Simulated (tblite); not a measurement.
# Frequency calculation, with input and output: C2H7N (charge +1)

The run: frequency calculation of C2H7N, charge +1, multiplicity 2, SMILES CC[NH2+]. Method and program: GFN2-xTB harmonic vibrations, gas phase (tblite 0.8.0).

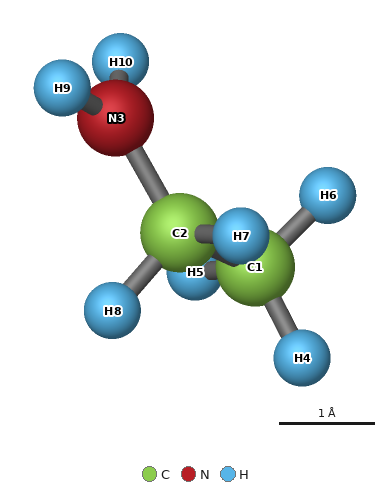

**Figure 1.** The input geometry (ball-and-stick view, seen at a tilt; atoms are numbered from 1 in the order of the input). Bond lengths as drawn: C–C 1.50 Å, C–H 1.09 to 1.12 Å, C–N 1.38 Å and H–N 1.01 Å.

**The input**
```
{"job": {"kind": "ir", "xc": "GFN2-xTB", "basis": "xTB"}, "charge": 1, "multiplicity": 2}
C      1.045484     0.468632     0.022255
C     -0.077936    -0.504378    -0.171480
N     -1.344965    -0.043334     0.141455
H      1.995625     0.017398    -0.249479
H      0.904377     1.368265    -0.581403
H      1.108417     0.807411     1.058988
H      0.122651    -1.452114     0.382416
H     -0.072172    -0.908609    -1.211396
H     -2.158807    -0.634172     0.037218
H     -1.486314     0.898862     0.483925
```

The first line tells a small driver script what to run in tblite; the rest is the geometry in Å.

Run on 1 CPU thread, shared host.

Run as:
```bash
OMP_NUM_THREADS=1 python <driver script> task.json out
```

**Log**
```
mode    cm-1     km/mol
  1     124.0      1.46
  2     286.9     16.67
  3     409.9      0.57
  4     478.0    248.90
  5     661.5     59.14
  6     912.1     12.44
  7     968.3     14.08
  8     982.9      0.27
  9    1034.8      4.23
 10    1126.2     79.59
 11    1204.4     41.55
 12    1262.5     99.52
 13    1306.6     22.60
 14    1379.0    103.51
 15    1385.8     24.29
 16    1408.4     97.17
 17    1433.6      3.88
 18    2642.5     52.65
 19    2738.4     19.19
 20    2976.9      8.11
 21    2998.4     43.80
 22    3074.3      5.16
 23    3386.1    159.53
 24    3444.1     92.63
ZPE 225.051  H(298)-E 240.359  G(298)-E 155.314 kJ/mol  S 285.24 J/(mol K)
```

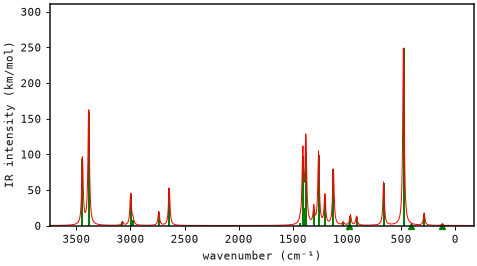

**Figure 2.** Harmonic infrared spectrum, unscaled: sticks (degenerate modes added up, dark ones marked on the axis) with a Lorentzian envelope of 16 cm⁻¹ full width, scaled to the tallest stick. 24 modes from 124 to 3444 cm⁻¹, none imaginary. The strongest line is at 478 cm⁻¹ (249 km/mol).

**Key numbers**

```json
{"quantity": "outcome", "value": "converged"}
{"quantity": "total energy", "value": "−279.1781 eV"}
{"quantity": "zero-point energy", "value": "53.7880 kcal/mol"}
{"quantity": "peak memory", "value": "0.37 GiB"}
```

Run time: a run of the GFN2-xTB harmonic vibrations calculation behind this (10 atoms in its input) took 0.16 s of wall time on one thread of Arm Neoverse V1. The machine was shared, so the time is rough.
